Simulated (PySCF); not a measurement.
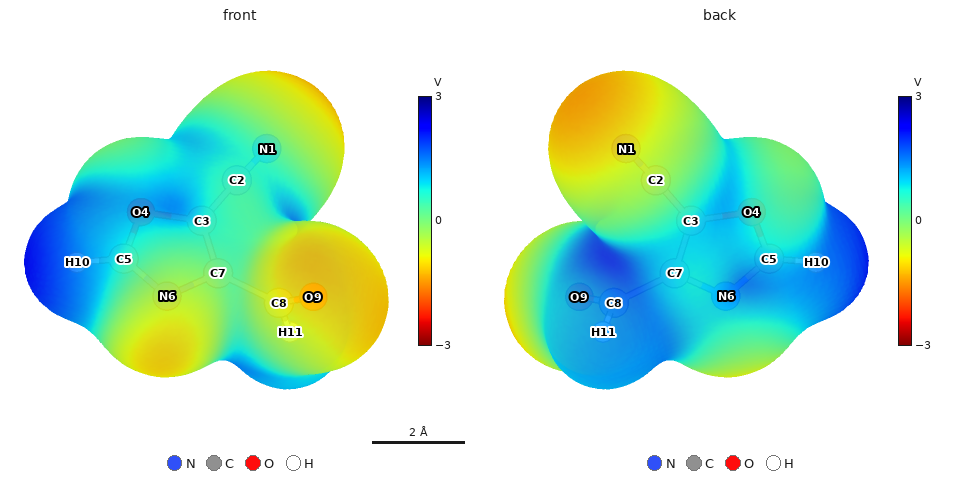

*C5H2N2O2 (SMILES N#Cc1ocnc1C=O). The electrostatic potential painted on the density surface at 0.002 e/bohr³, seen from the front and from behind; the colour scale runs from red (negative) to blue (positive).*

Geometry: GFN2-xTB.

All numbers below come from PBE0/pcSseg-1, SCF density, gas phase, non-relativistic in PySCF 2.14.0.

Input

```
{"job": {"kind": "nmr", "xc": "PBE0", "basis": "pcSseg-1", "pop": false}, "charge": 0, "multiplicity": 1}
N      0.478425     2.862830    -1.276558
C      0.067260     1.888810    -0.835631
C     -0.397912     0.678494    -0.300817
O     -1.721273     0.399162    -0.196304
C     -1.772980    -0.813547     0.340801
N     -0.616581    -1.338592     0.592299
C      0.295674    -0.409626     0.195162
C      1.763883    -0.612112     0.304458
O      2.405931    -0.424812     1.292053
H     -2.725084    -1.268836     0.527096
H      2.222657    -0.961771    -0.642561
```

Run with:

```sh
OMP_NUM_THREADS=1 python ens_run.py task.json out
```

### Which sites attract a positive test charge, and which a negative one?

A positive charge is drawn to the negative regions and a negative charge to the positive ones. The most negative region (about −1.4 V, or −32 kcal/mol for a unit charge) lies over N1, the most positive (about +2.1 V, or +48 kcal/mol for a unit charge) over H10. N1 is a likely acceptor of a hydrogen bond.

Run time: the PBE0/pcSseg-1 NMR shielding run behind this (11 atoms in its input) took 20 s on one thread of Intel Xeon Platinum 8581C, with a peak memory of 0.75 GiB. The host was shared with other jobs, which can slow a run.
